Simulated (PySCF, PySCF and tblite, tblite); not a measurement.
# C5H8O2: telling isomers apart by computed NMR, part 3 of 4

PySCF and tblite. Atoms count from 0. Earlier steps stand in the parts before.

## 8. Shieldings, isomer B, conformer 1: PBE0/pcSseg-1 in acetone

The job: settings as JSON, then the geometry in Å.

```
{"job": {"xc": "PBE0", "basis": "pcSseg-1", "solvent": "acetone", "kind": "nmr", "pop": false}, "charge": 0, "multiplicity": 1}
C      2.311998     0.601831     0.446990
O      0.943398     0.367708     0.197438
C      0.607716    -0.885400    -0.149257
C     -0.636332    -1.306768    -0.412280
C     -1.883798    -0.537054    -0.381571
C     -1.790445     0.916435     0.001507
O     -2.942647    -1.064402    -0.655698
H      2.923488     0.352078    -0.425335
H      2.406681     1.664303     0.663234
H      2.661190     0.023451     1.307927
H      1.433265    -1.590783    -0.216635
H     -0.761311    -2.344253    -0.685448
H     -2.782124     1.361262    -0.010074
H     -1.141293     1.440340    -0.695662
H     -1.354199     1.009241     0.992951
```

The log of the run:

```text
coarse grid: 12568 points
cycle   1  E = -345.1347901454  dE =  1.013e+00  |g| = 8.588e-01  |ddm| = 3.415e+00
cycle   2  E = -344.8493479065  dE =  2.854e-01  |g| = 1.493e+00  |ddm| = 2.329e+00
cycle   3  E = -345.2682607852  dE = -4.189e-01  |g| = 1.874e-01  |ddm| = 1.784e+00
cycle   4  E = -345.2752134848  dE = -6.953e-03  |g| = 6.358e-02  |ddm| = 1.828e-01
cycle   5  E = -345.2758811873  dE = -6.677e-04  |g| = 2.190e-02  |ddm| = 4.914e-02
cycle   6  E = -345.2759697879  dE = -8.860e-05  |g| = 5.086e-03  |ddm| = 1.517e-02
cycle   7  E = -345.2759741058  dE = -4.318e-06  |g| = 1.862e-03  |ddm| = 4.518e-03
final grid: 121432 points
cycle   8  E = -345.3391271999  dE = -1.225e-05  |g| = 1.535e-02  |ddm| = 2.761e-02
cycle   9  E = -345.3390399179  dE =  8.728e-05  |g| = 2.670e-02  |ddm| = 2.858e-02
cycle  10  E = -345.3391708140  dE = -1.309e-04  |g| = 2.129e-03  |ddm| = 1.978e-02
cycle  11  E = -345.3391717036  dE = -8.896e-07  |g| = 3.419e-04  |ddm| = 1.595e-03
cycle  12  E = -345.3391717196  dE = -1.599e-08  |g| = 1.648e-04  |ddm| = 3.332e-04
cycle  13  E = -345.3391717246  dE = -5.051e-09  |g| = 3.496e-05  |ddm| = 1.495e-04
cycle  14  E = -345.3391717249  dE = -2.834e-10  |g| = 8.913e-06  |ddm| = 3.860e-05
converged SCF energy = -345.3391717249

GIAO shielding tensors (ppm)
atom      isotropic    diamagn.    paramagn.     s11        s22        s33       span
  0 C      125.299     243.265    -117.966     92.049     98.408    185.439     93.390
  1 O      193.520     402.857    -209.336     49.699    216.611    314.251    264.552
  2 C       15.599     255.647    -240.048    -78.639     29.535     95.901    174.540
  3 C       73.532     256.386    -182.854     -9.210     99.183    130.624    139.834
  4 C      -16.274     249.121    -265.395    -92.902    -60.459    104.540    197.442
  5 C      151.102     251.731    -100.630    134.423    135.912    182.970     48.547
  6 O     -255.502     399.913    -655.415   -763.438   -311.030    307.960   1071.398
  7 H       27.557      27.942      -0.386     24.247     25.401     33.022      8.775
  8 H       27.385      28.310      -0.925     23.698     25.759     32.699      9.001
  9 H       27.538      27.991      -0.453     24.151     25.339     33.122      8.971
 10 H       24.461      30.948      -6.488     21.947     22.999     28.437      6.489
 11 H       26.476      31.795      -5.319     24.538     26.138     28.752      4.214
 12 H       29.800      28.748       1.052     26.356     28.357     34.688      8.332
 13 H       29.023      31.604      -2.581     25.422     30.220     31.427      6.005
 14 H       29.025      31.629      -2.604     25.438     30.217     31.420      5.982
```

Run time: 13 s. Hardware: 1 thread of Arm Neoverse V2, shared host; peak memory 0.81 GiB.

In short: HOMO -7.09 eV, LUMO -1.14 eV; dipole 7.55 D.

## 9. Shieldings, isomer B, conformer 2: PBE0/pcSseg-1 in acetone

The job: settings as JSON, then the geometry in Å.

```
{"job": {"xc": "PBE0", "basis": "pcSseg-1", "solvent": "acetone", "kind": "nmr", "pop": false}, "charge": 0, "multiplicity": 1}
C      2.922839    -0.295573     0.138750
O      1.550138    -0.049033     0.335989
C      0.733493    -0.348447    -0.671103
C     -0.596779    -0.162855    -0.634157
C     -1.322353     0.392914     0.509824
C     -2.819632     0.482365     0.292038
O     -0.797757     0.753489     1.539963
H      3.320181     0.309161    -0.683115
H      3.419254    -0.016624     1.065943
H      3.111408    -1.353633    -0.070735
H      1.196416    -0.769130    -1.563387
H     -1.172706    -0.441460    -1.501754
H     -3.220003    -0.506000     0.076320
H     -3.028008     1.128270    -0.558485
H     -3.300904     0.884546     1.179175
```

The log of the run:

```text
coarse grid: 12568 points
cycle   1  E = -345.1317135554  dE =  1.022e+00  |g| = 8.628e-01  |ddm| = 3.397e+00
cycle   2  E = -344.8494902142  dE =  2.822e-01  |g| = 1.494e+00  |ddm| = 2.364e+00
cycle   3  E = -345.2674262726  dE = -4.179e-01  |g| = 1.811e-01  |ddm| = 1.789e+00
cycle   4  E = -345.2739445343  dE = -6.518e-03  |g| = 6.193e-02  |ddm| = 1.741e-01
cycle   5  E = -345.2746466189  dE = -7.021e-04  |g| = 1.939e-02  |ddm| = 4.876e-02
cycle   6  E = -345.2747240275  dE = -7.741e-05  |g| = 3.962e-03  |ddm| = 1.338e-02
cycle   7  E = -345.2747268925  dE = -2.865e-06  |g| = 1.173e-03  |ddm| = 3.091e-03
final grid: 121432 points
cycle   8  E = -345.3375005644  dE = -1.179e-05  |g| = 1.521e-02  |ddm| = 2.748e-02
cycle   9  E = -345.3374159323  dE =  8.463e-05  |g| = 2.639e-02  |ddm| = 2.885e-02
cycle  10  E = -345.3375425821  dE = -1.266e-04  |g| = 2.264e-03  |ddm| = 2.030e-02
cycle  11  E = -345.3375436146  dE = -1.033e-06  |g| = 3.275e-04  |ddm| = 1.701e-03
cycle  12  E = -345.3375436308  dE = -1.626e-08  |g| = 1.404e-04  |ddm| = 3.019e-04
cycle  13  E = -345.3375436344  dE = -3.542e-09  |g| = 3.783e-05  |ddm| = 1.247e-04
cycle  14  E = -345.3375436347  dE = -3.105e-10  |g| = 1.014e-05  |ddm| = 4.107e-05
converged SCF energy = -345.3375436347

GIAO shielding tensors (ppm)
atom      isotropic    diamagn.    paramagn.     s11        s22        s33       span
  0 C      125.469     242.784    -117.315     91.700     99.240    185.467     93.767
  1 O      193.050     400.895    -207.845     23.193    231.060    324.897    301.704
  2 C       17.695     253.395    -235.700    -64.949     24.206     93.828    158.776
  3 C       77.960     262.565    -184.605    -23.322    115.664    141.539    164.861
  4 C      -14.006     245.068    -259.074    -92.425    -51.955    102.362    194.787
  5 C      152.138     252.624    -100.486    128.381    136.511    191.523     63.142
  6 O     -248.750     407.176    -655.926   -774.496   -322.787    351.034   1125.530
  7 H       27.606      27.575       0.031     24.299     25.483     33.036      8.737
  8 H       27.478      27.713      -0.235     23.696     25.870     32.868      9.172
  9 H       27.621      27.597       0.025     24.355     25.530     32.979      8.624
 10 H       24.866      31.879      -7.013     21.865     24.554     28.179      6.314
 11 H       25.990      34.427      -8.437     23.449     24.499     30.022      6.574
 12 H       29.194      29.115       0.079     26.181     28.848     32.553      6.372
 13 H       29.186      29.009       0.177     26.210     28.753     32.593      6.383
 14 H       30.088      28.503       1.585     26.917     28.548     34.799      7.883
```

Wall time 13 s (1 thread of Arm Neoverse V2, shared host); peak memory 0.86 GiB.

This run: HOMO -7.00 eV, LUMO -1.13 eV; dipole 5.42 D.

## 10. Averages, isomer B: properties at PBE0/pcSseg-1 in acetone

The job: settings as JSON, then the geometry in Å.

```
{"job": {"study": "conf", "smiles": "CO/C=C\\C(C)=O", "search": {"seed": 7407, "n_embed": 90, "ff_keep": 18, "window": 2.5, "nmax": 6, "temps": [250, 298.15, 350], "t_ref": 298.15, "order": 0.0005}, "level": {"nmr": {"xc": "PBE0", "basis": "pcSseg-1", "solvent": "acetone"}}, "kind": "conf"}, "charge": 0, "multiplicity": 1}
C      2.311998     0.601831     0.446990
O      0.943398     0.367708     0.197438
C      0.607716    -0.885400    -0.149257
C     -0.636332    -1.306768    -0.412280
C     -1.883798    -0.537054    -0.381571
C     -1.790445     0.916435     0.001507
O     -2.942647    -1.064402    -0.655698
H      2.923488     0.352078    -0.425335
H      2.406681     1.664303     0.663234
H      2.661190     0.023451     1.307927
H      1.433265    -1.590783    -0.216635
H     -0.761311    -2.344253    -0.685448
H     -2.782124     1.361262    -0.010074
H     -1.141293     1.440340    -0.695662
H     -1.354199     1.009241     0.992951
```

The log of the run:

```text
conformer  sym    E(xTB)   E(DFT)   G(298.15 K)  weight  dipole/D
    1     Cs      0.000    0.000    0.000   0.8045    7.555
    2     Cs      1.416    1.327    0.838   0.1955    5.416

mean shielding (ppm) by class
class atoms           250 K   298.15 K      350 K
  0 C  0            125.324    125.332     125.34
  1 O  1            193.451    193.428    193.407
  2 C  2             15.905     16.009     16.104
  3 C  3             74.178     74.398     74.598
  4 C  4            -15.943     -15.83    -15.728
  5 C  5            151.253    151.304    151.351
  6 O  6           -254.517   -254.182   -253.877
  7 H  7,8,9         27.504     27.508     27.511
  8 H  10             24.52      24.54     24.558
  9 H  11            26.405     26.381     26.359
 10 H  12,13,14      29.313     29.323     29.332
```

The search (ETKDG and KDG, MMFF94s, GFN2-xTB) embedded 90 structures, kept 2 distinct ones after the force field and 2 after xTB; 2 were carried on (window 2.5 kcal/mol at the search's own energies). Energies: PBE0/pcSseg-1 in acetone with D3(BJ).

The conformers at 298 K:

| no. | group | mirror pair | ΔE xTB | ΔE DFT | ΔG | weight (%) | μ (D) | C0–O1–C2–C3 (°) | C2–C3–C4–O6 (°) | A, B, C (GHz) |
| --- | --- | --- | --- | --- | --- | --- | --- | --- | --- | --- |
| 1 | Cs | no | 0.00 | 0.00 | 0.00 | 80.4 | 7.55 | 179 | 180 | 6.97, 1.45, 1.22 |
| 2 | Cs | no | 1.42 | 1.33 | 0.84 | 19.6 | 5.42 | -180 | 1 | 7.74, 1.41, 1.21 |

Energies in kcal/mol. ΔG holds xTB vibrations and rotation, symmetry numbers and mirror pairs.

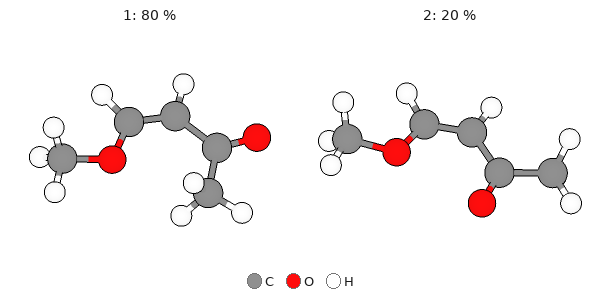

Conformers, most populated first.

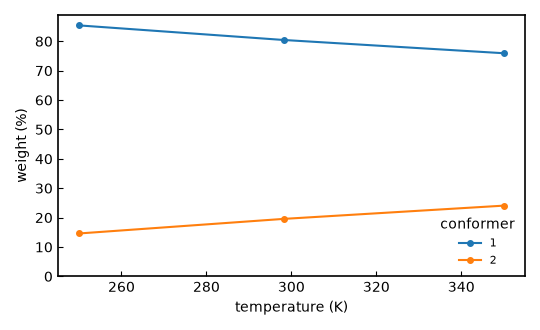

Weights against temperature.

How the weights hang on the way they are made:

```csv
scheme,1,2,mean μ (D)
DFT free energy,80,20,7.14
"DFT energy, symmetry counted",90,10,7.35
DFT energy alone,90,10,7.35
"xTB energy, symmetry counted",92,8,7.38
xTB free energy,83,17,7.18
lowest conformer only,100,0,7.55
equal weights,50,50,6.49
```

Shifts against references run at the same level (17O H2O 343.9, 1H TMS 31.69, 13C TMS 187.8 ppm of shielding), by class of atoms, at 298 K:

| atoms | environment | no. 1 | no. 2 | average |
| --- | --- | --- | --- | --- |
| C4 | ketone carbonyl carbon | 204.1 | 201.8 | 203.7 |
| C2 | alkene carbon bearing oxygen | 172.2 | 170.1 | 171.8 |
| C3 | β carbon of an enol-ether or enamine type C=C | 114.3 | 109.9 | 113.4 |
| C0 | methyl carbon bonded to O | 62.5 | 62.4 | 62.5 |
| C5 | methyl carbon α to a carbonyl | 36.7 | 35.7 | 36.5 |
| H10 | hydrogen on an alkene carbon bearing oxygen | 7.23 | 6.82 | 7.15 |
| H11 | hydrogen on a β carbon of an enol-ether or enamine type C=C | 5.21 | 5.70 | 5.31 |
| H7, H8, H9 | hydrogen on a methyl carbon bonded to O | 4.20 | 4.12 | 4.18 |
| H12, H13, H14 | hydrogen on a methyl carbon α to a carbonyl | 2.41 | 2.20 | 2.37 |
| O6 | ketone oxygen | 599.4 | 592.7 | 598.1 |
| O1 | ether oxygen | 150.4 | 150.9 | 150.5 |

Effective distances for nuclear Overhauser effects, ⟨r⁻⁶⟩^(−1/6) over all pairs of two classes (Å): H10···H11 2.37; H7···H10 2.65; H11···H12 3.38.

## 11. Shieldings, isomer B, conformer 1: HCTH407/6-31G*

The job: settings as JSON, then the geometry in Å.

```
{"job": {"xc": "HCTH407", "basis": "6-31G*", "scf": {"damp": 0.3}, "kind": "nmr", "pop": false}, "charge": 0, "multiplicity": 1}
C      2.299506     0.618991     0.450847
O      0.936176     0.328523     0.191646
C      0.612636    -0.929764    -0.159221
C     -0.638860    -1.329852    -0.418550
C     -1.876572    -0.532292    -0.378343
C     -1.771138     0.924842     0.004632
O     -2.942806    -1.038753    -0.645590
H      2.921842     0.386927    -0.420298
H      2.357064     1.686633     0.665715
H      2.661362     0.052014     1.315680
H      1.447320    -1.630472    -0.226675
H     -0.787756    -2.366953    -0.696110
H     -2.762699     1.373651    -0.006164
H     -1.123895     1.447114    -0.698292
H     -1.336594     1.017379     0.998813
```

The log of the run:

```text
damping 0.30 in the first 6 cycles
final grid: 121432 points
cycle   1  E = -345.4769253025  dE =  8.657e-01  |g| = 1.031e+00  |ddm| = 3.704e+00
cycle   2  E = -345.2546761797  dE =  2.222e-01  |g| = 1.425e+00  |ddm| = 2.681e+00
cycle   3  E = -345.0093787392  dE =  2.453e-01  |g| = 1.771e+00  |ddm| = 3.160e+00
cycle   4  E = -341.7922362836  dE =  3.217e+00  |g| = 3.274e+00  |ddm| = 4.246e+00
cycle   5  E = -337.4790427419  dE =  4.313e+00  |g| = 5.316e+00  |ddm| = 1.432e+01
cycle   6  E = -277.8278673349  dE =  5.965e+01  |g| = 9.912e+00  |ddm| = 2.794e+01
cycle   7  E = -164.9059377512  dE =  1.129e+02  |g| = 1.322e+01  |ddm| = 2.968e+01
cycle   8  E = -302.8183264125  dE = -1.379e+02  |g| = 7.587e+00  |ddm| = 3.614e+01
cycle   9  E = -272.3272986274  dE =  3.049e+01  |g| = 1.145e+01  |ddm| = 8.371e+01
cycle  10  E = -337.3902552990  dE = -6.506e+01  |g| = 3.909e+00  |ddm| = 7.715e+01
cycle  11  E = -338.2138430465  dE = -8.236e-01  |g| = 4.953e+00  |ddm| = 1.548e+01
cycle  12  E = -345.5328361988  dE = -7.319e+00  |g| = 8.928e-01  |ddm| = 1.468e+01
cycle  13  E = -345.4338647196  dE =  9.897e-02  |g| = 1.032e+00  |ddm| = 1.737e+00
cycle  14  E = -345.6811214789  dE = -2.473e-01  |g| = 3.274e-01  |ddm| = 1.209e+00
cycle  15  E = -345.7051793982  dE = -2.406e-02  |g| = 8.107e-02  |ddm| = 3.495e-01
cycle  16  E = -345.7069198400  dE = -1.740e-03  |g| = 3.998e-02  |ddm| = 1.234e-01
cycle  17  E = -345.7071806932  dE = -2.609e-04  |g| = 2.464e-02  |ddm| = 5.650e-02
cycle  18  E = -345.7072864224  dE = -1.057e-04  |g| = 1.343e-02  |ddm| = 3.369e-02
cycle  19  E = -345.7073266541  dE = -4.023e-05  |g| = 2.581e-03  |ddm| = 1.343e-02
cycle  20  E = -345.7073282839  dE = -1.630e-06  |g| = 5.673e-04  |ddm| = 3.004e-03
cycle  21  E = -345.7073283622  dE = -7.832e-08  |g| = 1.105e-04  |ddm| = 6.586e-04
cycle  22  E = -345.7073283647  dE = -2.475e-09  |g| = 5.165e-05  |ddm| = 1.804e-04
cycle  23  E = -345.7073283653  dE = -6.793e-10  |g| = 1.210e-05  |ddm| = 7.038e-05
converged SCF energy = -345.7073283653

GIAO shielding tensors (ppm)
atom      isotropic    diamagn.    paramagn.     s11        s22        s33       span
  0 C      133.757     244.627    -110.870    104.519    109.112    187.642     83.123
  1 O      208.692     396.949    -188.257     99.596    228.142    298.337    198.742
  2 C       48.349     254.365    -206.016    -28.018     65.076    107.989    136.007
  3 C       89.332     255.943    -166.611     19.899    108.002    140.095    120.196
  4 C       17.347     243.645    -226.298    -52.025     -6.711    110.777    162.803
  5 C      159.010     255.631     -96.621    142.085    149.695    185.250     43.165
  6 O     -245.000     394.215    -639.215   -777.796   -274.426    317.222   1095.018
  7 H       28.509      28.628      -0.119     25.353     26.595     33.578      8.226
  8 H       28.328      29.187      -0.859     24.920     27.033     33.031      8.110
  9 H       28.472      28.639      -0.167     25.253     26.511     33.653      8.400
 10 H       25.733      29.898      -4.165     23.172     24.209     29.817      6.644
 11 H       27.510      30.152      -2.642     25.983     26.703     29.845      3.862
 12 H       30.680      30.725      -0.045     27.761     29.435     34.844      7.084
 13 H       30.035      32.800      -2.765     26.725     31.577     31.801      5.077
 14 H       30.028      32.815      -2.787     26.709     31.582     31.792      5.083
```

Run time: 21 s. Hardware: 1 thread of Arm Neoverse V2, shared host; peak memory 0.51 GiB.

Key values: HOMO -5.02 eV, LUMO -1.74 eV; dipole 5.44 D.

## 12. Single-point energy, isomer B, conformer 1: wB97X/pcseg-1

Changed since step 11:

```diff
@@ -1,2 +1,2 @@
-{"job": {"xc": "HCTH407", "basis": "6-31G*", "scf": {"damp": 0.3}, "kind": "nmr", "pop": false}, "charge": 0, "multiplicity": 1}
+{"job": {"xc": "wB97X", "basis": "pcseg-1", "kind": "sp"}, "charge": 0, "multiplicity": 1}
 C      2.299506     0.618991     0.450847
```

The log of the run:

```text
coarse grid: 12568 points
cycle   1  E = -345.3519419586  dE =  1.291e+00  |g| = 9.078e-01  |ddm| = 3.766e+00
cycle   2  E = -345.2416034944  dE =  1.103e-01  |g| = 1.258e+00  |ddm| = 2.377e+00
cycle   3  E = -345.5314071320  dE = -2.898e-01  |g| = 9.879e-02  |ddm| = 1.510e+00
cycle   4  E = -345.5332908415  dE = -1.884e-03  |g| = 5.923e-02  |ddm| = 1.195e-01
cycle   5  E = -345.5340361863  dE = -7.453e-04  |g| = 1.360e-02  |ddm| = 6.930e-02
cycle   6  E = -345.5341009080  dE = -6.472e-05  |g| = 6.446e-03  |ddm| = 2.827e-02
cycle   7  E = -345.5341162334  dE = -1.533e-05  |g| = 1.808e-03  |ddm| = 1.591e-02
cycle   8  E = -345.5341185899  dE = -2.356e-06  |g| = 9.883e-04  |ddm| = 6.940e-03
final grid: 121432 points
cycle   9  E = -345.6029026042  dE = -7.115e-05  |g| = 5.156e-03  |ddm| = 3.014e-02
cycle  10  E = -345.6029027593  dE = -1.551e-07  |g| = 5.583e-03  |ddm| = 1.105e-02
cycle  11  E = -345.6029083138  dE = -5.554e-06  |g| = 7.973e-04  |ddm| = 4.370e-03
cycle  12  E = -345.6029084492  dE = -1.354e-07  |g| = 3.585e-04  |ddm| = 1.753e-03
cycle  13  E = -345.6029084796  dE = -3.037e-08  |g| = 9.653e-05  |ddm| = 4.315e-04
cycle  14  E = -345.6029084820  dE = -2.383e-09  |g| = 3.129e-05  |ddm| = 1.846e-04
cycle  15  E = -345.6029084826  dE = -6.390e-10  |g| = 1.049e-05  |ddm| = 1.397e-04
converged SCF energy = -345.6029084826
```

Run time: 6.3 s. Hardware: 1 thread of Arm Neoverse V2, shared host; peak memory 0.61 GiB.

In short: HOMO -9.36 eV, LUMO 1.11 eV; dipole 5.89 D.

[end of part 3 of 4]
